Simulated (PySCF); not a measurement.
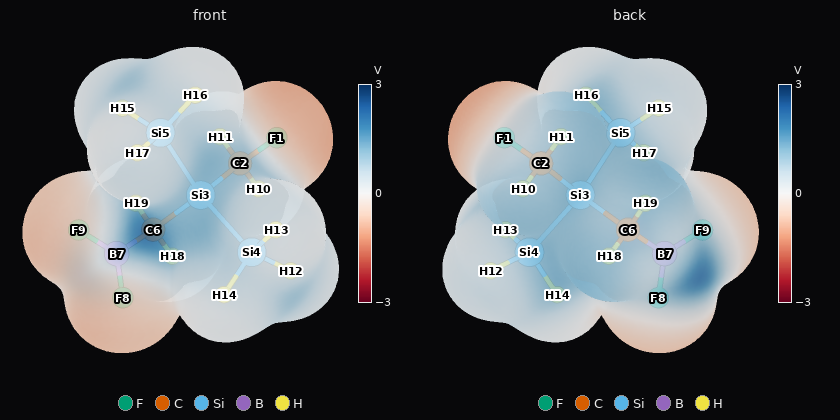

*C2H10BF3Si3 (SMILES FC[Si]([SiH3])([SiH3])CB(F)F). The molecular electrostatic potential painted on the density surface at 0.002 e/bohr³, seen from the front and from behind; red is negative and blue positive.*

Geometry: GFN2-xTB.

Level of theory: PySCF 2.14.0, PBE0/pcSseg-1, SCF density, gas phase, non-relativistic.

```yaml
atoms:
  - { symbol: F, position_ang: [-2.2668, -1.8340, -0.7872] }
  - { symbol: C, position_ang: [-1.0287, -1.4576, -1.2780] }
  - { symbol: Si, position_ang: [-0.2663, -0.1621, -0.0407] }
  - { symbol: Si, position_ang: [-1.6568, 1.7266, -0.1083] }
  - { symbol: Si, position_ang: [0.1948, -1.3143, 1.9500] }
  - { symbol: C, position_ang: [1.4175, 0.2474, -0.9407] }
  - { symbol: B, position_ang: [2.1899, 1.1961, -0.0055] }
  - { symbol: F, position_ang: [2.0600, 2.5148, -0.0288] }
  - { symbol: F, position_ang: [2.9378, 0.7652, 1.0014] }
  - { symbol: H, position_ang: [-1.2100, -1.0645, -2.2822] }
  - { symbol: H, position_ang: [-0.4489, -2.3799, -1.3722] }
  - { symbol: H, position_ang: [-2.3440, 1.8909, -1.3966] }
  - { symbol: H, position_ang: [-2.6959, 1.6227, 0.9207] }
  - { symbol: H, position_ang: [-0.9057, 2.9592, 0.1386] }
  - { symbol: H, position_ang: [1.3047, -2.2688, 1.8297] }
  - { symbol: H, position_ang: [-0.9767, -2.0744, 2.3942] }
  - { symbol: H, position_ang: [0.5385, -0.3673, 3.0145] }
  - { symbol: H, position_ang: [1.1989, 0.6961, -1.9066] }
  - { symbol: H, position_ang: [1.9479, -0.6868, -1.1096] }
```

**Which sites attract a positive test charge, and which a negative one?**

A positive charge is drawn to the negative regions and a negative charge to the positive ones. The most negative region (about −1.0 V) lies over F1, the most positive (about +2.0 V) over Si3 and B7.

**What dipole moment does the calculation give?**

Its dipole moment is 2.00 D.

Run time: the PBE0/pcSseg-1 NMR shielding run behind this (19 atoms in its input) needed 90 s of wall time on one thread of Arm Neoverse N1, with a peak memory of 1.1 GiB. The host was shared with other jobs.
